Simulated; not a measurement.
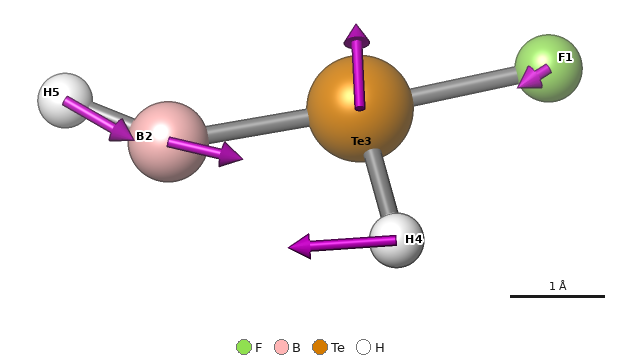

This is a relaxation of BH₂TeF. The starting structure is drawn; purple arrows show the displacements, at their true length. The two geometries are superimposed by the best rigid fit.

A ball-and-stick model, seen at a tilt.

Theory: RKS PBE0-D4/def2-TZVP. Set-up: force threshold 0.005 eV/Å; at most 200 steps.

Question: Describe the change and its energy.

Answer: After 23 accepted moves (25 points after the start) the energy has fallen by 2.992 eV. Largest force component: 0.48 eV/Å at the start, 0.0023 eV/Å at the end. The line search rejected the trial steps at points 19, 24 of the run, counted from 0. The atom that moves furthest after the best rigid fit is H4 (1.18 Å). Largest moves by element: H 1.18 Å, Te 1.05 Å, B 0.84 Å, F 0.42 Å. Near-neighbour distances that change, for instance: B2–H4 2.748 → 1.189 Å, Te3–H4 1.678 → 2.869 Å, F1–Te3 2.083 → 1.911 Å, B2–Te3 2.101 → 2.067 Å. New bonds form: B2–H4 (2.75 → 1.19 Å). Bonds break: Te3–H4 (1.68 → 2.87 Å). Among the angles between lasting bonds that change: F1–Te3–B2 177.6° → 100.3°, Te3–B2–H5 144.6° → 114.3°.

The PBE0-D4/def2-TZVP run behind this (5 atoms in its input) needed 82 s of wall time on 2 threads of Intel Xeon Platinum 8259CL. Launch command: `dft run in.yaml --threads 2 --pin off --events-out ev --progress --plain --max-ram 4352MiB`. The host was shared, and the program was a development build.
